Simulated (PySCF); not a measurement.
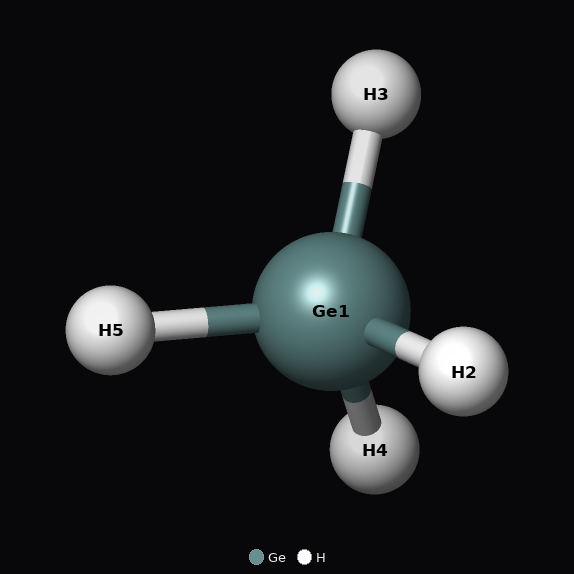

Computed geometry: PBE0-D4/def2-TZVP optimisation. No frequency run is at hand to confirm it as a minimum.

Give these bond angles: H2–Ge1–H3.

```tsv
angle	degrees
H2–Ge1–H3	109.5
```

Cost: the PBE0-D4/def2-TZVP relaxation behind this (5 atoms in its input) needed 5.9 s on 4 threads of Arm Neoverse V2. The host was shared with other jobs.
